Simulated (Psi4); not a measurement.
# C4H6 (2-butyne): TPSSh/cc-pVDZ

What is the energy change on altering one bond length of C4H6 (2-butyne) at TPSSh/cc-pVDZ? 

Program for the calculation: Psi4 1.11.

2 further runs of the same task are left out: 1 that didn't finish, 1 set aside as unsound or not needed.

## Step 1: The system as given

C4H6: 10 atoms, total charge 0, spin state singlet. SMILES: `CC#CC`. Geometry: relaxed at PBE0-D4/def2-TZVP.

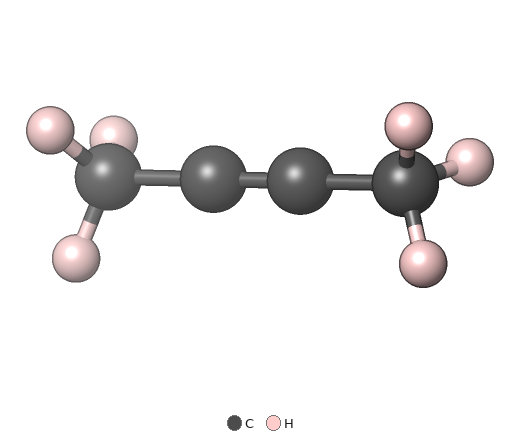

The structure, seen from a chosen angle (carbon dark grey, hydrogen pink).

## Step 2: A single-point energy at TPSSh/cc-pVDZ

calc.py

```python
import psi4

psi4.set_memory('1600 MB')
psi4.set_num_threads(1)
psi4.core.set_output_file('psi4.out', False)

molecule = psi4.geometry("""
0 1
C     -0.988400     1.211300    -1.318100
C     -0.283900     0.351000    -0.385600
C      0.299800    -0.361500     0.386500
C      1.005100    -1.221500     1.318700
H     -1.555600     0.623200    -2.044200
H     -1.691300     1.865400    -0.795800
H     -0.291300     1.844700    -1.872600
H      2.083000    -1.195200     1.139600
H      0.830200    -0.909200     2.351500
H      0.675500    -2.259300     1.223000
units angstrom
symmetry c1
no_reorient
no_com
""")

options = {'basis': 'cc-pVDZ', 'puream': True, 'e_convergence': 1e-09, 'd_convergence': 1e-08, 'scf_type': 'pk', 'dft_radial_points': 99, 'dft_spherical_points': 590}
psi4.set_options(options)

result, w = psi4.energy('tpssh', return_wfn=True)
print(f'tpssh energy: {result:.10f} Eh')
```

On the command line:

```sh
$ python calc.py
```

psi4.out:

```text
[...]
  Running in c1 symmetry.
[...]
  Nuclear repulsion =  100.368215738223157
[...]
  Multiplicity = 1
[...]
  Nalpha       = 15
  Nbeta        = 15
[...]
    Number of basis functions: 86
[...]
   @RKS iter   1:  -155.64380547131995   -3.16251e-01   8.96439e-03 DIIS/ADIIS
[...]
   @RKS iter  10:  -155.99733481928507   -1.13687e-12   1.62467e-09 DIIS
[...]
    Orbital Energies [Eh]
    ---------------------
    Doubly Occupied:
       1A    -10.139039     2A    -10.139026     3A    -10.102757
       4A    -10.100531     5A     -0.760448     6A     -0.723616
       7A     -0.643953     8A     -0.458925     9A     -0.410882
      10A     -0.410864    11A     -0.410226    12A     -0.398797
      13A     -0.398776    14A     -0.230626    15A     -0.230623
[...]
  @RKS Final Energy:  -155.99733481928507
   => Energetics <=
    Nuclear Repulsion Energy =            100.3682157382231566
    One-Electron Energy =                -406.7350445410126554
    Two-Electron Energy =                 172.0301960544837812
    DFT Exchange-Correlation Energy =     -21.6607020709793687
    Empirical Dispersion Energy =           0.0000000000000000
    VV10 Nonlocal Energy =                  0.0000000000000000
    Total Energy =                       -155.9973348192850722
[...]
 Multipole Moments:
 ------------------------------------------------------------------------------------
     Multipole            Electronic (a.u.)      Nuclear  (a.u.)        Total (a.u.)
 ------------------------------------------------------------------------------------
 L = 1.  Multiply by 2.5417464519 to convert [e a0] to [Debye]
 Dipole X            :         -0.4647461            0.4650616            0.0003155
 Dipole Y            :          0.2922815           -0.2921517            0.0001298
 Dipole Z            :         -0.0199644            0.0198421           -0.0001223
 Magnitude           :                                                    0.0003624
[...]
```

Standard output:

```text
tpssh energy: -155.9973348193 Eh
```

Run time: 30 s. Hardware: 1 thread of Intel Xeon 6975P-C (Granite Rapids), shared host; peak memory 1.1 GiB.

## Step 3: The distorted shape: energy and gradient at TPSSh/cc-pVDZ

input.inp

```
memory 1.6 GB

molecule {
  C     -1.833776     2.243631    -2.437069
  C     -0.283900     0.351000    -0.385600
  C      0.299800    -0.361500     0.386500
  C      1.005100    -1.221500     1.318700
  H     -2.400976     1.655531    -3.163169
  H     -2.536676     2.897731    -1.914769
  H     -1.136676     2.877031    -2.991569
  H      2.083000    -1.195200     1.139600
  H      0.830200    -0.909200     2.351500
  H      0.675500    -2.259300     1.223000
  symmetry c1
}

set globals {
  basis cc-pVDZ
  puream true
  e_convergence 1e-09
  d_convergence 1e-08
  scf_type pk
  dft_radial_points 99
  dft_spherical_points 590
}

result, w = gradient("tpssh", return_wfn=True)
oeprop(w, "MULLIKEN_CHARGES", "MAYER_INDICES", "LOWDIN_CHARGES")
```

On the command line:

```sh
$ psi4 -i input.inp -o input.out -n 1
```

input.out (excerpt; [...] marks lines left out):

```text
[...]
  Running in c1 symmetry.
[...]
  Nuclear repulsion =   84.645854054160054
[...]
  Multiplicity = 1
[...]
  Nalpha       = 15
  Nbeta        = 15
[...]
    Number of basis functions: 86
[...]
   @RKS iter   1:  -155.30233878947931   -5.07466e-01   8.94064e-03 DIIS/ADIIS
[...]
   @RKS iter  15:  -155.76373211914012   -3.25997e-11   8.56422e-09 DIIS
[...]
  @RKS Final Energy:  -155.76373211914012
   => Energetics <=
    Nuclear Repulsion Energy =             84.6458540541600541
    One-Electron Energy =                -375.1467141770487501
    Two-Electron Energy =                 156.1885477493727592
    DFT Exchange-Correlation Energy =     -21.4514197456241860
    Empirical Dispersion Energy =           0.0000000000000000
    VV10 Nonlocal Energy =                  0.0000000000000000
    Total Energy =                       -155.7637321191401156
[...]
 Multipole Moments:
 ------------------------------------------------------------------------------------
     Multipole            Electronic (a.u.)      Nuclear  (a.u.)        Total (a.u.)
 ------------------------------------------------------------------------------------
 L = 1.  Multiply by 2.5417464519 to convert [e a0] to [Debye]
 Dipole X            :          0.5212697           -1.0544355           -0.5331658
 Dipole Y            :         -0.6383275            1.2897920            0.6514645
 Dipole Z            :          0.6918385           -1.3980751           -0.7062366
 Magnitude           :                                                    1.0988366
[...]
  -Total Gradient:
     Atom            X                  Y                   Z
    ------   -----------------  -----------------  -----------------
       1        0.014658027802    -0.017805844452     0.019350111712
       2        0.039755797923    -0.048533700866     0.052596488401
       3       -0.016958075684     0.020686976868    -0.022417441759
       4       -0.001693516150     0.002141402889    -0.002326678375
       5       -0.005886909718     0.023920596726    -0.008109644845
       6       -0.004096863499     0.007669413828    -0.024440910109
       7       -0.022447572081     0.007924774386    -0.010327453011
       8       -0.006214184551    -0.000143996708     0.001034367988
       9        0.001004554400    -0.001789626374    -0.005908806234
      10        0.001878597743     0.005930589514     0.000550375555
[...]
  Mulliken Charges: (a.u.)
[...]
```

Run time: 45 s. Hardware: 1 thread of Intel Xeon 6975P-C (Granite Rapids), shared host; peak memory 0.99 GiB.

## Step 4: Results

At TPSSh/cc-pVDZ:

```
                                                         quantity          value
                                        first shape: total energy  -155.99733 Eh
                                       first shape: dipole moment         0.00 D
                                         first shape: HOMO energy       -6.28 eV
                                         first shape: LUMO energy        1.48 eV
                                       first shape: HOMO–LUMO gap        7.76 eV
                                    distorted shape: total energy  -155.76373 Eh
                                   distorted shape: dipole moment         2.79 D
                                     distorted shape: HOMO energy       -6.12 eV
                                     distorted shape: LUMO energy       -5.23 eV
                                   distorted shape: HOMO–LUMO gap        0.89 eV
                        distorted shape: largest force on an atom     4.210 eV/Å
energy change with the C1–C2 bond stretched from 1.451 to 3.193 Å       6.357 eV
```

In words: One bond (distorted shape) is far stretched, which a spin-restricted single reference describes badly; a broken-symmetry solution may lie lower. With the C1–C2 bond stretched from 1.451 to 3.193 Å the energy rises by 6.36 eV (613 kJ/mol). The first shape isn't relaxed at this level, so the change isn't measured from a minimum. A restricted reference can't describe the breaking bond well at this length.
